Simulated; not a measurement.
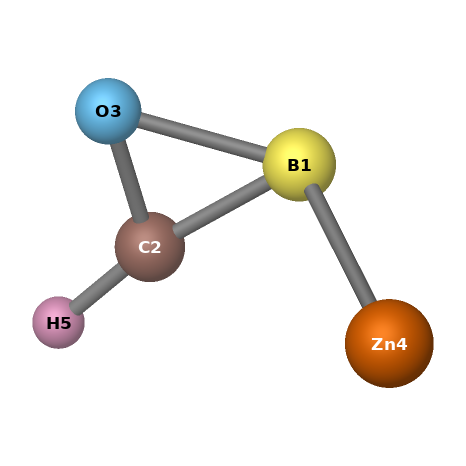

Numbered structure. The computed structure is the end point of a PBE-D4/def2-SVP optimisation. No frequency run is at hand to confirm it as a minimum.

Estimate the angles C2–B1–O3, C2–B1–Zn4, O3–B1–Zn4, B1–C2–O3, B1–C2–H5, O3–C2–H5, B1–O3–C2.

```tsv
angle	degrees
C2–B1–O3	50.7
C2–B1–Zn4	103.6
O3–B1–Zn4	119.4
B1–C2–O3	68.3
B1–C2–H5	168.4
O3–C2–H5	123.0
B1–O3–C2	61.0
```

Timing: the run behind this (5 atoms in its input) needed 29 s of wall time on 2 threads of Arm Neoverse V1. The host was shared, so the time is rough. The program was a development build.
